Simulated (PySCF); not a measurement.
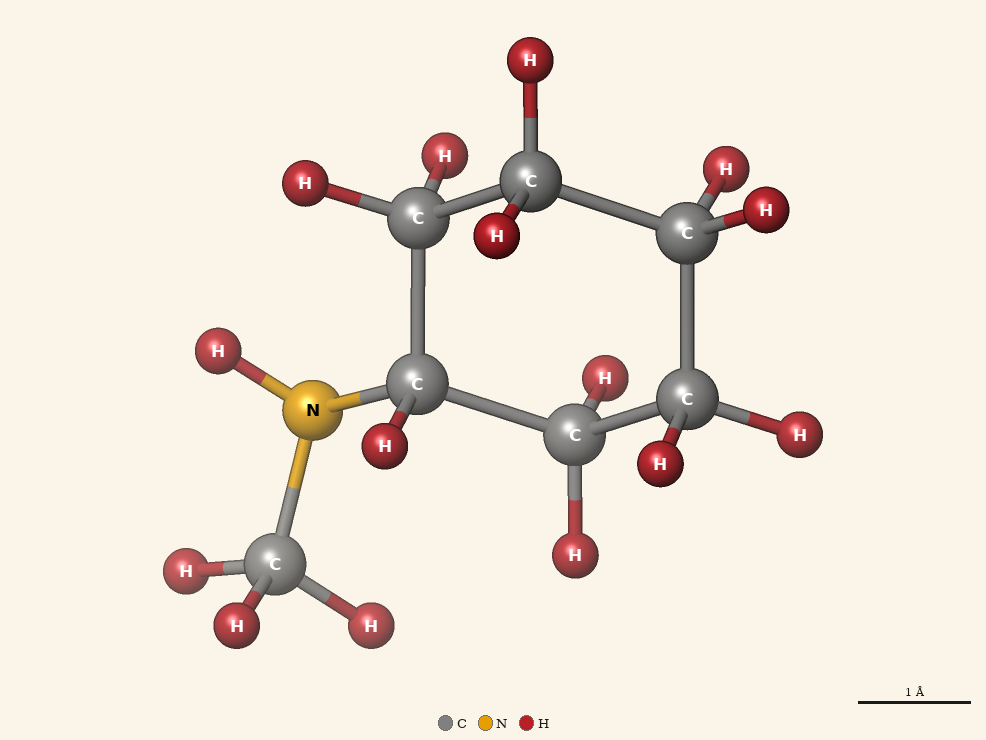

Atoms fade into the background with distance from the viewer. The geometry was computed by an optimisation with PBE0-D3(BJ)/def2-SVP. No frequency run is at hand to confirm it as a minimum. Masses are those of the most abundant isotopes; constants are for the rigid equilibrium geometry.

**Classify the rotor and give the rotational constants (MHz).**

An asymmetric top (C1): A = 3943, B = 1342, C = 1081 MHz. Ray's parameter κ is −0.82, nearer the prolate limit.

The PBE0-D3(BJ)/def2-SVP geometry optimisation behind this (23 atoms in its input) took 65 s of wall time on one thread (processor not recorded).
